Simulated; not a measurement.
# BH4Pt: what a guessed cell relaxes into

The task: take a trial cell of BH4Pt to zero force and stress.

Program: an electronic-structure code. Level of theory: DFT PBE, scalar-relativistic, plane waves, PAW. These are calculated values, not measurements.

1 further run of the same task is left out (it didn't finish). Runs told in other sessions of the task aren't counted.

## (1) Starting point

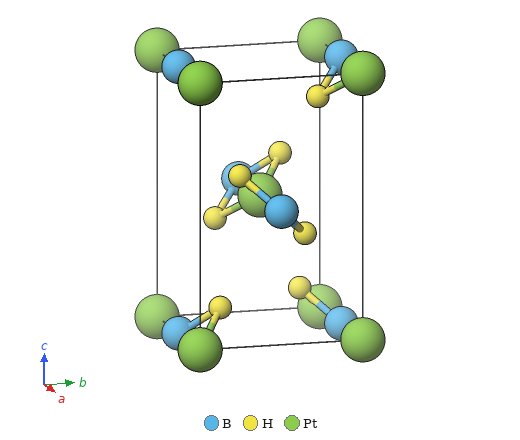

Start, viewed slightly off an axis; boron blue, hydrogen yellow, platinum green. Atoms on the faces are drawn again on the opposite ones. The cell drawn here is the conventional one.

Coordinates:

```
CELL_PARAMETERS angstrom
-2.00968 2.14365 3.46047
2.00968 -2.14365 3.46047
2.00968 2.14365 -3.46047
ATOMIC_POSITIONS crystal
B 0.00000 0.50000 0.50000
H 0.91500 0.40500 0.09000
H 0.31500 0.82500 0.91000
H 0.68500 0.59500 0.51000
H 0.08500 0.17500 0.49000
Pt 0.00000 0.00000 0.00000
```

The cell is invented: species swapped into a database cell of BPS4 (I222, No. 23), with Pt on the P sites and H on the S sites. Its size is a rough estimate.

## (2) The guess as it stands, on a coarse mesh

Contents of input.yaml:

```yaml
crystal:
  lattice:
    - [-2.0096751, 2.14365341, 3.46046911]
    - [2.0096751, -2.14365341, 3.46046911]
    - [2.0096751, 2.14365341, -3.46046911]
  atoms:
    - { symbol: B, position: [0.0, 0.5, 0.5] }
    - { symbol: H, position: [0.91500002, 0.405, 0.09] }
    - { symbol: H, position: [0.315, 0.82500002, 0.91] }
    - { symbol: H, position: [0.685, 0.595, 0.51000002] }
    - { symbol: H, position: [0.08499998, 0.17499998, 0.48999998] }
    - { symbol: Pt, position: [0.0, 0.0, 0.0] }
basis:
  ecutwfc: 420
kpoints:
  mp_grid: { grid: [6, 6, 6] }
hamiltonian:
  xc: pbe
scf:
  occupations: { method: gaussian, width: 0.1 }
  lower_state_search: "off"
output:
  forces: true
  stress: true
  eigenvalues: true
```

Started as:

```bash
$ dft run input.yaml --threads 1 --pin off --max-ram 2560MiB --backend cpu --events-out ev --progress --plain --runs-dir out
```

Log, cut to the lines that bear on the results:

```text
Warning: RAYON_NUM_THREADS=1 ignored (pool sized by the plan → 1); use --threads N
[...]
Pseudopotentials: kind: paw
Pseudopotential: B, paw, valence charge 3, recommended cutoff 420 eV (normal), B.paw
Pseudopotential: H, paw, valence charge 1, recommended cutoff 420 eV (normal), H.paw
Pseudopotential: Pt, paw, valence charge 18, recommended cutoff 420 eV (normal), Pt.paw
Functional definition: PBE
[...]
Crystal: 6 atoms, lattice volume = 59.631 Å³
Basis set: ecut = 420 eV, 1179 PW (Γ), exchange–correlation on 64×64×64 points (8 copies of the dense FFT grid, shifted against one another)
Bands: 19, of which v1, the nominal top of the filled ones, is band 13 counted from 1 (12 counted from 0)
Symmetry: 4 space group operations
[...]
  atom   1  B      0.00000000     0.00000000     0.00000000
  atom   2  H      1.01931716    -0.18847741     0.07208496
  atom   3  H     -1.01931716     0.18847741     0.07208496
  atom   4  H     -1.01931716    -0.18847741    -0.07208496
  atom   5  H      1.01931716     0.18847741    -0.07208496
  atom   6  Pt     0.00000000     0.00000000     0.00000000
[...]
--- Stress (GPa, compression-positive) ---
       17.298193       0.000000       0.000000
        0.000000       3.608273       0.000000
        0.000000       0.000000       3.019444
  P = ⅓ Tr σ = 7.9753 GPa (79.753 kbar)
--- Band table (eV; the first three rows and the last of 46) ---
  k-point 0: bands = ["-93.2758", "-48.1305", "-47.3158", "-47.2660", "-6.3063", "-0.9094", "-0.7673", "-0.0199", "1.0264", "2.7052", "3.6243", "3.6711", "3.9857", "11.4366", "11.7298", "12.8485", "13.1010", "13.5175", "13.7606"]
[...]
```

It took 4.4 s on 1 thread of Arm Neoverse V2, shared host; peak memory 0.35 GiB.

Read-out: pressure 8.0 GPa, largest force 1.04 eV/Å, gap on this mesh none (metal). A cheap, loose relaxation comes first.

## (3) A loose first relaxation

Edit input.yaml of step 2 so:

```diff
@@ -25 +25,6 @@
   eigenvalues: true
+relax:
+  adjacent_minimum: "off"
+  f_tol: 0.04
+  max_steps: 70
+  cell: { stress_tol: 0.4 }
```

Started as:

```bash
$ dft run input.yaml --threads 1 --pin off --max-ram 2560MiB --backend cpu --events-out ev --progress --plain --runs-dir out
```

Log:

```text
Warning: RAYON_NUM_THREADS=1 ignored (pool sized by the plan → 1); use --threads N
Engine: dft, aarch64-unknown-linux-gnu
Pseudopotentials: kind: paw
Pseudopotential: B, paw, valence charge 3, recommended cutoff 420 eV (normal), B.paw
Pseudopotential: H, paw, valence charge 1, recommended cutoff 420 eV (normal), H.paw
Pseudopotential: Pt, paw, valence charge 18, recommended cutoff 420 eV (normal), Pt.paw
Functional definition: PBE
  parameter kappa = 0.804
  parameter beta = 0.06672455060314922
  exchange = pbe_x(kappa = kappa, mu = beta*pi^2/3)
  correlation = pbe_c(beta = beta)
Crystal: 6 atoms, lattice volume = 59.631 Å³
Basis set: ecut = 420 eV, 1179 PW (Γ), exchange–correlation on 64×64×64 points (8 copies of the dense FFT grid, shifted against one another)
Bands: 19, of which v1, the nominal top of the filled ones, is band 13 counted from 1 (12 counted from 0)
Symmetry: 4 space group operations
Space group: I222 (ITA 23), of the structure as read, at distance tolerance 3.9e-5 Å
k-points: 46 of 216 (time reversal used)
Non-local potential: B, projectors of the file, l = 0: 2, l = 1: 2, l = 2: 1
Non-local potential: H, projectors of the file, l = 0: 2, l = 1: 1
Non-local potential: Pt, projectors of the file, l = 0: 3, l = 1: 2, l = 2: 2, l = 3: 1
PAW form: soft (Blöchl's): semilocal exchange-correlation on the pseudo side does not see the compensation charge
PAW one-centre angular grid: B, 110 points (default); XC on 64 Gauss nodes
PAW one-centre angular grid: H, 110 points (default); XC on 64 Gauss nodes
PAW one-centre angular grid: Pt, 590 points (default); XC on 64 Gauss nodes
Initial density: superposition of atomic densities (neutral atoms: chi_scale 0, normalization atom), corrected by the library's trained network
Initial wavefunctions: pseudopotential atomic-orbital guess
Functional: x = pbe(κ = 0.804, μ = 0.2195149727645171), c = pbe(β = 0.06672455060314922)
SCF iter   1: F=—  HF=-12740.463465 eV  |F-HF|=—  |Δ(HF+E_count)|=         —  Δρ=1.10e-2  dr2=4.28e-2  ethr=1.77e-3  ⟨swp⟩=5.4  Hψ=4463  notcnv=0
preconditioner: auto → LDOS  [metal: Δε(μ)=0.075 eV  Ē_g=11.301 eV  σ=0.100 eV  W_gap=0.36  n_scr=14 (ndim 8)  ℏωp=19.8 eV  f_vac=0.040  D(μ)=1.05/eV (n_scr^D=4)  β→1.0]
SCF iter   2: F=—  HF=-12740.458688 eV  |F-HF|=—  |Δ(HF+E_count)|=   4.78e-3  Δρ=1.64e-3  dr2=7.41e-4  ethr=1.71e-4  ⟨swp⟩=1.0  Hψ=1252  notcnv=0  defer=3
SCF iter   3: F=—  HF=-12740.458964 eV  |F-HF|=—  |Δ(HF+E_count)|=   2.76e-4  Δρ=4.23e-4  dr2=1.22e-4  ethr=2.96e-6  ⟨swp⟩=2.0  Hψ=1218  notcnv=0  defer=3
SCF iter   4: F=—  HF=-12740.458931 eV  |F-HF|=—  |Δ(HF+E_count)|=   3.27e-5  Δρ=6.22e-5  dr2=2.69e-6  ethr=4.87e-7  ⟨swp⟩=2.0  Hψ=1170  notcnv=0  defer=3
SCF iter   5: F=—  HF=-12740.458934 eV  |F-HF|=—  |Δ(HF+E_count)|=   2.29e-6  Δρ=1.22e-5  dr2=5.84e-8  ethr=1.08e-8  ⟨swp⟩=2.0  Hψ=1193  notcnv=0  defer=3
SCF iter   6: F=-12740.458934 eV  HF=-12740.458934 eV  |F-HF|=2.47e-9  |Δ(HF+E_count)|=   2.35e-8  Δρ=3.08e-6  dr2=5.88e-9  ethr=2.34e-10  ⟨swp⟩=6.4  Hψ=3703  notcnv=0
SCF 1 converged in 6 iterations: F = -12740.458934 eV  dr2 = 5.88e-9
relax step   1: F+E_penalty+E_count = -12740.45893363 eV  Δ(F+E_penalty+E_count) = +0.000e0 eV  max|allowed force component| = 1.019e0 eV/Å  Δτ_max = 0.0000 Å  P = +7.975 GPa  Ω = 59.631 Å³  (6 SCF iters, dr2 threshold 1.00e-7 eV, accepted)
Crystal: 6 atoms, lattice volume = 66.614 Å³
Basis set: ecut = 420 eV, 1281 PW (Γ), exchange–correlation on 64×64×64 points (8 copies of the dense FFT grid, shifted against one another)
Initial density: handed on by an earlier stage of this run
Initial wavefunctions: those handed on with the density
iter 1 solved again at ethr=5.73e-4 eV; its pass at ethr=3.10e-3 eV (dr2=1.43e-1 eV) is discarded
SCF iter   1: F=—  HF=-12740.864943 eV  |F-HF|=—  |Δ(HF+E_count)|=         —  Δρ=1.57e-2  dr2=1.48e-1  ethr=5.73e-4  ⟨swp⟩=1.0  Hψ=5281  notcnv=0
preconditioner: auto → LDOS  [metal: Δε(μ)=0.120 eV  Ē_g=10.935 eV  σ=0.100 eV  W_gap=0.50  n_scr=14 (ndim 8)  ℏωp=18.8 eV  f_vac=0.115  D(μ)=1.08/eV (n_scr^D=4)  β→1.0]
SCF iter   2: F=—  HF=-12740.837375 eV  |F-HF|=—  |Δ(HF+E_count)|=   2.76e-2  Δρ=5.73e-3  dr2=1.44e-2  ethr=5.73e-4  ⟨swp⟩=2.0  Hψ=1511  notcnv=0
SCF iter   3: F=—  HF=-12740.835163 eV  |F-HF|=—  |Δ(HF+E_count)|=   2.21e-3  Δρ=1.83e-3  dr2=2.38e-3  ethr=5.76e-5  ⟨swp⟩=2.0  Hψ=1796  notcnv=0  defer=3
SCF iter   4: F=—  HF=-12740.834655 eV  |F-HF|=—  |Δ(HF+E_count)|=   5.08e-4  Δρ=4.44e-4  dr2=1.55e-4  ethr=9.52e-6  ⟨swp⟩=2.7  Hψ=1333  notcnv=0  defer=3
SCF iter   5: F=—  HF=-12740.834624 eV  |F-HF|=—  |Δ(HF+E_count)|=   3.09e-5  Δρ=7.64e-5  dr2=4.34e-6  ethr=6.19e-7  ⟨swp⟩=2.5  Hψ=1160  notcnv=0  defer=3
SCF iter   6: F=-12740.834624 eV  HF=-12740.834624 eV  |F-HF|=2.63e-8  |Δ(HF+E_count)|=   7.89e-7  Δρ=7.54e-6  dr2=4.40e-8  ethr=2.40e-9  ⟨swp⟩=8.3  Hψ=4037  notcnv=0
SCF 2 converged in 6 iterations: F = -12740.834624 eV  dr2 = 4.40e-8
relax step   2: F+E_penalty+E_count = -12740.83462353 eV  Δ(F+E_penalty+E_count) = -3.757e-1 eV  max|allowed force component| = 5.081e-1 eV/Å  Δτ_max = 0.0969 Å  P = +0.643 GPa  Ω = 66.614 Å³  energy of the carried Pulay correction = -8.591e-3 eV  (6 SCF iters, dr2 threshold 6.00e-7 eV, accepted)
Crystal: 6 atoms, lattice volume = 69.390 Å³
Basis set: ecut = 420 eV, 1345 PW (Γ), exchange–correlation on 64×64×64 points (8 copies of the dense FFT grid, shifted against one another)
iter 1 solved again at ethr=2.91e-3 eV; its pass at ethr=3.10e-3 eV (dr2=7.27e-1 eV) is discarded
SCF iter   1: F=—  HF=-12740.979346 eV  |F-HF|=—  |Δ(HF+E_count)|=         —  Δρ=3.23e-2  dr2=7.42e-1  ethr=2.91e-3  ⟨swp⟩=1.0  Hψ=5301  notcnv=0
preconditioner: auto → LDOS  [metal: Δε(μ)=0.024 eV  Ē_g=11.202 eV  σ=0.100 eV  W_gap=0.14  n_scr=14 (ndim 8)  ℏωp=18.4 eV  f_vac=0.165  D(μ)=1.85/eV (n_scr^D=14)  β→1.0]
SCF iter   2: F=—  HF=-12740.784673 eV  |F-HF|=—  |Δ(HF+E_count)|=   1.95e-1  Δρ=1.45e-2  dr2=1.46e-1  ethr=2.91e-3  ⟨swp⟩=2.8  Hψ=1614  notcnv=0
SCF iter   3: F=—  HF=-12740.768286 eV  |F-HF|=—  |Δ(HF+E_count)|=   1.64e-2  Δρ=5.33e-3  dr2=2.02e-2  ethr=5.83e-4  ⟨swp⟩=2.7  Hψ=1819  notcnv=0  defer=57
SCF iter   4: F=—  HF=-12740.765050 eV  |F-HF|=—  |Δ(HF+E_count)|=   3.24e-3  Δρ=2.68e-3  dr2=6.69e-3  ethr=8.06e-5  ⟨swp⟩=2.0  Hψ=1391  notcnv=0  defer=57
SCF iter   5: F=—  HF=-12740.763461 eV  |F-HF|=—  |Δ(HF+E_count)|=   1.59e-3  Δρ=4.26e-4  dr2=1.44e-4  ethr=2.68e-5  ⟨swp⟩=2.5  Hψ=1184  notcnv=0  defer=57
SCF iter   6: F=—  HF=-12740.763439 eV  |F-HF|=—  |Δ(HF+E_count)|=   2.17e-5  Δρ=9.95e-5  dr2=6.97e-6  ethr=5.77e-7  ⟨swp⟩=2.5  Hψ=1206  notcnv=0  defer=57
SCF iter   7: F=-12740.763441 eV  HF=-12740.763441 eV  |F-HF|=6.89e-9  |Δ(HF+E_count)|=   1.82e-6  Δρ=2.12e-5  dr2=2.13e-7  ethr=2.40e-9  ⟨swp⟩=8.0  Hψ=4767  notcnv=0
SCF 3 converged in 7 iterations: F = -12740.763441 eV  dr2 = 2.13e-7
relax step   3: F+E_penalty+E_count = -12740.76344110 eV  Δ(F+E_penalty+E_count) = +7.118e-2 eV  max|allowed force component| = 8.510e-1 eV/Å  Δτ_max = 0.1977 Å  P = +6.910 GPa  Ω = 69.390 Å³  energy of the carried Pulay correction = -1.175e-2 eV  (7 SCF iters, dr2 threshold 6.00e-7 eV, rejected (line search))
[... from here on, the SCF cycles and remarks between the steps are left out ...]
relax step   4: F+E_penalty+E_count = -12740.98335775 eV  Δ(F+E_penalty+E_count) = -1.487e-1 eV  max|allowed force component| = 1.944e-1 eV/Å  Δτ_max = 0.0799 Å  P = -0.057 GPa  Ω = 69.736 Å³  energy of the carried Pulay correction = -1.213e-2 eV  (8 SCF iters, accepted)
relax step   5: F+E_penalty+E_count = -12741.00095008 eV  Δ(F+E_penalty+E_count) = -1.759e-2 eV  max|allowed force component| = 4.074e-2 eV/Å  Δτ_max = 0.0465 Å  P = -0.055 GPa  Ω = 72.139 Å³  energy of the carried Pulay correction = -1.475e-2 eV  (6 SCF iters, dr2 threshold 6.00e-7 eV, accepted)
relax step   6: F+E_penalty+E_count = -12740.99992058 eV  Δ(F+E_penalty+E_count) = +1.030e-3 eV  max|allowed force component| = 4.920e-2 eV/Å  Δτ_max = 0.0167 Å  P = +0.015 GPa  Ω = 72.605 Å³  energy of the carried Pulay correction = -1.524e-2 eV  (6 SCF iters, dr2 threshold 1.04e-7 eV, rejected (line search))
relax step   7: F+E_penalty+E_count = -12741.00180927 eV  Δ(F+E_penalty+E_count) = -8.592e-4 eV  max|allowed force component| = 7.355e-3 eV/Å  Δτ_max = 0.0077 Å  P = +0.023 GPa  Ω = 72.329 Å³  energy of the carried Pulay correction = -1.495e-2 eV  (6 SCF iters, accepted)
relax step   8: F+E_penalty+E_count = -12741.02535685 eV  Δ(F+E_penalty+E_count) = -2.355e-2 eV  max|allowed force component| = 7.405e-3 eV/Å  Δτ_max = 0.0000 Å  P = +0.295 GPa  Ω = 72.329 Å³  stress off target by 4.18e-1 GPa  SCF on the basis re-selected at this cell (its energy is not comparable with the rows above)  (5 SCF iters)
relax step   9: F+E_penalty+E_count = -12741.02737069 eV  Δ(F+E_penalty+E_count) = -2.014e-3 eV  max|allowed force component| = 6.546e-3 eV/Å  Δτ_max = 0.0164 Å  P = +0.140 GPa  Ω = 74.665 Å³  energy of the carried Pulay correction = -2.343e-3 eV  (6 SCF iters, dr2 threshold 4.37e-7 eV, accepted)
relax step  10: F+E_penalty+E_count = -12741.02639602 eV  Δ(F+E_penalty+E_count) = +9.747e-4 eV  max|allowed force component| = 1.572e-2 eV/Å  Δτ_max = 0.0268 Å  P = +0.143 GPa  Ω = 78.440 Å³  energy of the carried Pulay correction = -6.506e-3 eV  (7 SCF iters, accepted)
relax step  11: F+E_penalty+E_count = -12741.02555378 eV  Δ(F+E_penalty+E_count) = +8.422e-4 eV  max|allowed force component| = 1.467e-3 eV/Å  Δτ_max = 0.0053 Å  P = -0.017 GPa  Ω = 79.453 Å³  energy of the carried Pulay correction = -7.708e-3 eV  (7 SCF iters, accepted)
iter 1 solved again at ethr=2.12e-7 eV; its pass at ethr=3.10e-3 eV (dr2=5.31e-5 eV) is discarded
SCF iter   1: F=—  HF=-12741.030381 eV  |F-HF|=—  |Δ(HF+E_count)|=         —  Δρ=4.34e-4  dr2=1.01e-5  ethr=2.12e-7  ⟨swp⟩=3.0  Hψ=6585  notcnv=0
preconditioner: auto → LDOS  [metal: Δε(μ)=0.062 eV  Ē_g=10.530 eV  σ=0.100 eV  W_gap=0.33  n_scr=14 (ndim 8)  ℏωp=17.2 eV  f_vac=0.228  D(μ)=1.64/eV (n_scr^D=10)  β→1.0]
SCF iter   2: F=—  HF=-12741.034424 eV  |F-HF|=—  |Δ(HF+E_count)|=   4.04e-3  Δρ=2.91e-5  dr2=9.71e-7  ethr=4.06e-8  ⟨swp⟩=2.0  Hψ=1269  notcnv=0
SCF iter   3: F=—  HF=-12741.034425 eV  |F-HF|=—  |Δ(HF+E_count)|=   1.06e-6  Δρ=1.12e-5  dr2=6.69e-8  ethr=3.88e-9  ⟨swp⟩=2.0  Hψ=1267  notcnv=0
SCF iter   4: F=—  HF=-12741.034425 eV  |F-HF|=—  |Δ(HF+E_count)|=   1.06e-8  Δρ=2.49e-6  dr2=4.44e-9  ethr=2.68e-10  ⟨swp⟩=2.5  Hψ=1376  notcnv=0
SCF iter   5: F=-12741.034425 eV  HF=-12741.034425 eV  |F-HF|=2.40e-10  |Δ(HF+E_count)|=   1.29e-9  Δρ=8.89e-7  dr2=5.15e-10  ethr=1.54e-11  ⟨swp⟩=4.2  Hψ=2678  notcnv=0
SCF 12 converged in 5 iterations: F = -12741.034425 eV  dr2 = 5.15e-10
relax step  12: F+E_penalty+E_count = -12741.03442465 eV  Δ(F+E_penalty+E_count) = -8.871e-3 eV  max|allowed force component| = 7.362e-4 eV/Å  Δτ_max = 0.0000 Å  P = +0.019 GPa  Ω = 79.453 Å³  stress off target by 1.28e-1 GPa  SCF on the basis re-selected at this cell (its energy is not comparable with the rows above)  (5 SCF iters)
basis re-selected at this cell: Δ(F+E_penalty+E_count) = -8.871e-3 eV, ΔP = +0.036 GPa vs the last step (what re-selecting the basis moved, of the pressure what is left beyond the Pulay correction that the steps carried, after the strain that the cell walked since its last selection, with what the two solves' SCF thresholds leave and, on support functions, any second-order correction that the steps lacked; it is no measure of the basis error at this ecutwfc). This SCF's stress stands 1.28e-1 GPa from its target on what of the cell is left free (relax.cell.stress_tol is 4.00e-1 GPa) and its largest allowed force component is 7.36e-4 eV/Å (relax.f_tol is 4.00e-2 eV/Å): within both
SCF converged after 5 iterations
Free energy (F): -12741.034425 eV
Harris-Foulkes:  -12741.034425 eV  (|F-HF|=2.40e-10)
Internal energy: -12741.026203 eV  (E = F + TS)
E sigma→0 (E₀):  -12741.030314 eV
Entropy (-TS):   -0.008221 eV (-1.370 meV/atom)
Fermi energy:    2.507400 eV
--- Per-component energies (eV) ---
  E_band       = -518.507874
  E_kinetic    = 739.099169
  E_local      = -3608.456406  (includes V_loc(G=0)·N_el)
  E_nonlocal   = 217.388291
  E_hartree    = 1406.118243
  E_xc         = -327.643515
  E_vxc        = -384.207887  (∫ρ·V_xc dr)
  E_paw        = -9535.127200  (= ΣΔE_a)
  E_vpaw       = -294.563994  (= ΣTr[D̂ρ^β])
  E_aug_tail   = -0.004313  (compensation charges beyond the density's cutoff)
  E_ewald      = -1632.400473
  E_smearing   = -0.008221  (= −TS)
  E_closure    = 0.000000  (closes the sum)
  Σ components = -12741.034425   (vs F -12741.034425, Δ=0.00e0)
--- Forces (eV/Å), atoms counted from 1 ---
  atom   1  B     -0.00000000     0.00000000     0.00000000
  atom   2  H      0.00073617     0.00070992     0.00072847
  atom   3  H     -0.00073617    -0.00070992     0.00072847
  atom   4  H     -0.00073617     0.00070992    -0.00072847
  atom   5  H      0.00073617    -0.00070992    -0.00072847
  atom   6  Pt    -0.00000000    -0.00000000     0.00000000
  max |Σ_I F_I| component: 3.22e-17 eV/Å
--- Stress (GPa, compression-positive) ---
       -0.081682      -0.000000      -0.000000
       -0.000000       0.128368       0.000000
       -0.000000       0.000000       0.010174
  P = ⅓ Tr σ = 0.0190 GPa (0.190 kbar)
--- Band table (eV; the first three rows and the last of 46) ---
  k-point 0: bands = ["-95.3386", "-50.1837", "-49.3389", "-49.3102", "-8.6781", "-3.0955", "-2.8694", "-2.2030", "-0.3706", "0.4703", "0.7084", "0.8504", "0.9784", "7.1356", "8.8371", "9.0198", "10.5759", "11.0568", "11.2227"]
  k-point 1: bands = ["-95.3387", "-50.1836", "-49.3388", "-49.3101", "-8.3905", "-3.4913", "-3.0993", "-2.8773", "-0.1997", "0.7266", "0.7741", "1.0218", "1.4688", "7.3564", "8.3544", "9.1206", "9.6306", "9.8943", "12.0654"]
  k-point 2: bands = ["-95.3387", "-50.1833", "-49.3388", "-49.3101", "-7.5749", "-4.3861", "-4.0375", "-3.5043", "0.1756", "0.6161", "0.8043", "2.1022", "2.6205", "6.4372", "6.6326", "8.5481", "9.8352", "11.4531", "12.2466"]
  k-point 45: bands = ["-95.3387", "-50.1837", "-49.3389", "-49.3102", "-8.5061", "-3.2280", "-3.1684", "-2.1778", "0.1854", "0.2866", "0.3825", "0.7884", "1.0296", "6.7248", "7.9758", "8.5920", "10.1595", "10.2528", "12.8863"]
--- Relaxed structure (10 steps of the walk, 8 accepted, 2 SCFs on fresh bases) ---
  F+E_penalty+E_count = -12741.03442465 eV   max|allowed force component| = 7.362e-4 eV/Å   (the final SCF, on the basis selected at the relaxed cell)
  cell:  # Å, volume = 79.4528 Å³
    - [-2.1076807825480564, 2.424406707630359, 3.887219233439579]
    - [2.1076807825480564, -2.424406707630359, 3.887219233439579]
    - [2.1076807825480564, 2.424406707630359, -3.887219233439579]
  atoms:
    - { symbol: B, position: [-3.0197188615936337e-19, 0.49999999999999994, 0.49999999999999994] }
    - { symbol: H, position: [0.9235168815906725, 0.4236962716229845, 0.15855152064612105] }
    - { symbol: H, position: [0.2651447509768634, 0.7649653609445516, 0.8414484793538792] }
    - { symbol: H, position: [0.7348552490231366, 0.5763037283770154, 0.49982060996768796] }
    - { symbol: H, position: [0.07648311840932753, 0.23503463905544844, 0.5001793900323119] }
    - { symbol: Pt, position: [-3.0197188615936337e-19, -1.6709906670975474e-19, -1.348728194496086e-19] }
```

Run time: 77 s. Hardware: 1 thread of Arm Neoverse V2, shared host; peak memory 0.4 GiB.

The steps of the relaxation:

```csv
step,energy from step 1 (eV/cell),largest force component (eV/Å),pressure (GPa),volume (Å³)
1,0.0000,1.0193,7.98,59.63
2,-0.3757,0.5081,0.64,66.61
3,-0.3045,0.8510,6.91,69.39
4,-0.5244,0.1944,-0.06,69.74
5,-0.5420,0.0407,-0.05,72.14
6,-0.5410,0.0492,0.02,72.60
7,-0.5429,0.0074,0.02,72.33
8,-0.5664,0.0074,0.30,72.33
9,-0.5684,0.0065,0.14,74.66
10,-0.5675,0.0157,0.14,78.44
11,-0.5666,0.0015,-0.02,79.45
12,-0.5755,0.0007,0.02,79.45
```

Step 1 is the start. Steps 8, 12 each repeat the geometry before them on a plane-wave basis chosen anew, so the energy can jump there without any move. Steps 3, 6 were tried and not accepted.

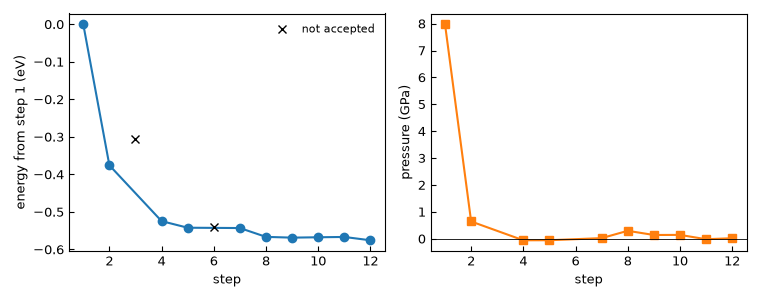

Energy and pressure along the relaxation.

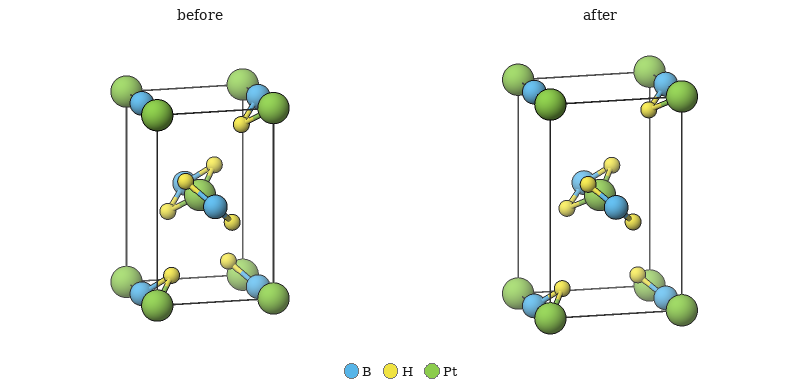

The structure before (left) and after (right) the relaxation, drawn at the same scale.

Lengths and angles in the start's conventional setting:

|  | before | after | change |
| --- | --- | --- | --- |
| a (Å) | 4.019 | 4.215 | +4.9 % |
| b (Å) | 4.287 | 4.849 | +13.1 % |
| c (Å) | 6.921 | 7.774 | +12.3 % |
| volume (Å³/atom) | 9.94 | 13.24 | +33.2 % |
| shortest distance (Å) | 1.443 | 1.320 | -8.5 % |
| space group (0.01 Å) | I222 | I222 | same |

The end holds layers, chains or molecules that no bond joins, and this functional has no dispersion term, so the space between them comes out too large.

The run keeps the 4 symmetry operations of the start, so it could not have lowered the symmetry.

(Part 1 of 3 ends here.)
